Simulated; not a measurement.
# Electron bands of 1T-PbO₂ monolayer

1T-PbO₂ monolayer, a = 3.398 Å in the plane. These bands were taken from a PBE calculation by the program (a plane-wave cutoff of 420 eV and 18 × 18 × 1 k-points). Zero is the top of the valence band.

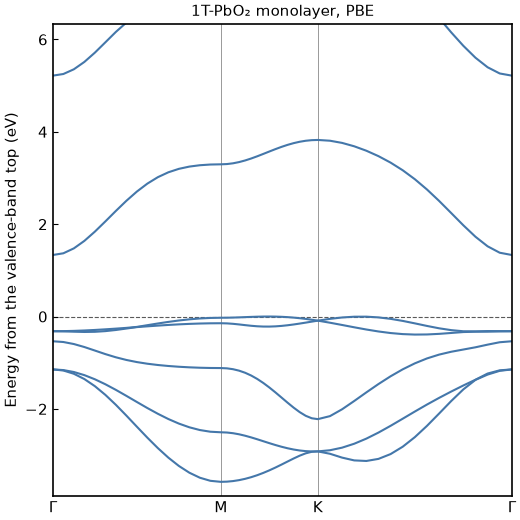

## Read from the plot

1. Where on the path does the valence band peak?
2. Where is the bottom of the conduction band?
3. Is the gap on this path direct, and how large is it?

## Answers

1. Between M and K (about 50 % of the way from M). Another maximum, between K and Γ (about 25 % of the way from K), lies only 3 meV lower.
2. At Γ.
3. Indirect, 1.33 eV; the smallest vertical gap is 1.65 eV.

Gaps from PBE tend to fall short of measured ones, often by a third or more. Spin–orbit coupling is left out.

Run time: 11 s on 2 threads of Arm Neoverse V1, shared host (SCF, bands and DOS, PBE-D3(BJ), PbO2, 3 atoms, k-mesh 18×18×1, cutoff 420 eV).
